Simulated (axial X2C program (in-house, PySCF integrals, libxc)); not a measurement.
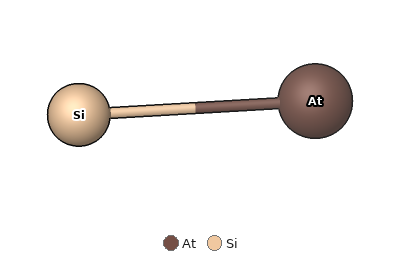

The molecule at the reference distance of 2.558 Å.

## Relativistic diatomic calculation for AtSi

- system: AtSi, single determinant with Ω = 1/2. The distance is the PBE0 minimum at charge 0.
- method: expectation values, HF and Kohn-Sham, two-component X2C with atomic mean-field Coulomb and Gaunt terms, At dyall-cv3z, Si dyall-v3z (cores contracted) (axial X2C program (in-house, PySCF integrals, libxc))

**Input**
```
{"zs": [85, 14], "q": 0, "bas": ["dyall-cv3z", "dyall-v3z"], "r0": 2.63, "levels": ["PBE0", "HF", "PBE", "r2SCAN", "B3LYP"], "nst": 3}
```

The line is the task of a batch: nuclear charges, charge, bases, the levels to run, a first guess of the distance and further settings. This report covers the levels named above. The log is that of the reference distance.

Launched within a batch (the task file carries these settings):
```bash
python <driver script> task.json out
```

**The program's output**
```
two-component X2C + atomic mean field  PBE0
basis functions 194  fitting functions 1118  grid points 5081
iter        total energy     max residual
   1     -23173.665902005     2.54e+01
   2     -23174.593463675     1.22e+00
   3     -23174.631624274     3.00e-01
   4     -23174.635725747     3.28e-01
   5     -23174.639266109     3.92e-02
   6     -23174.639360841     4.16e-02
   7     -23174.639652062     1.17e-02
   8     -23174.639658509     2.69e-03
   9     -23174.639659636     5.91e-04
  10     -23174.639659672     3.13e-04
  11     -23174.639659682     8.40e-05
  12     -23174.639659684     5.92e-05
  13     -23174.639659685     1.65e-05
  14     -23174.639659685     1.54e-06
converged
one-electron -32099.91654233  Coulomb 9144.04385206  exact exchange -108.78498738  xc functional -333.15142420  nuclear repulsion 246.17704495  atomic mean-field constant -23.00760279
```

**Expectation values by level of theory**

```tsv
quantity	PBE0	HF	PBE	r2SCAN	B3LYP
effective field for an electron dipole moment (GV/cm)	5.18	2.55	5.74	2.62	4.87
field gradient at the first nucleus (a.u.)	8.64	10.3	7.76	8.12	8.27
field gradient at the second nucleus (a.u.)	−0.249	−0.340	−0.211	−0.203	−0.234
A∥/gI, first nucleus (MHz)	1160	723	1320	1240	1150
A∥/gI, second nucleus (MHz)	522	477	522	459	507
```

Each column comes from one determinant, in a basis with contracted cores. The levels disagree widely: the effective field runs from 2.55 to 5.74 GV/cm. They may not all have settled in the same state, and these values aren't reliable properties of the molecule.

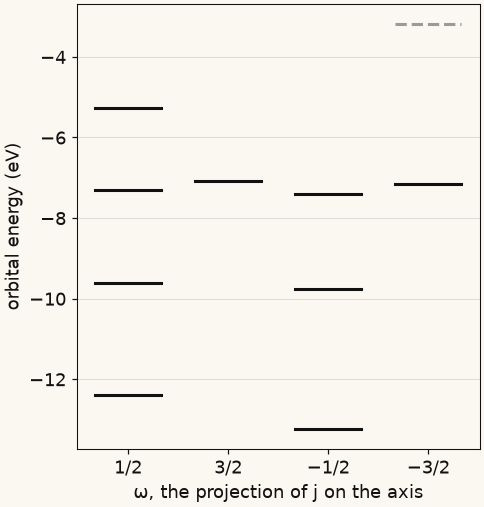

Orbital energies (PBE0) near the frontier at 2.56 Å, filled (solid) and empty (dashed). The highest filled spinor (1/2; 85 % Si p, 10 % At p) lies at −5.27 eV, the lowest empty one (−3/2; 76 % Si p, 19 % At p) at −3.19 eV.

**Key numbers**

```
   quantity                                                                 value
    outcome                       converged; the levels of theory disagree widely
   hardware  1 thread of Arm Neoverse N1, 98 GiB of memory available, shared host
  wall time                                                                  11 s
peak memory                                                               0.4 GiB
```
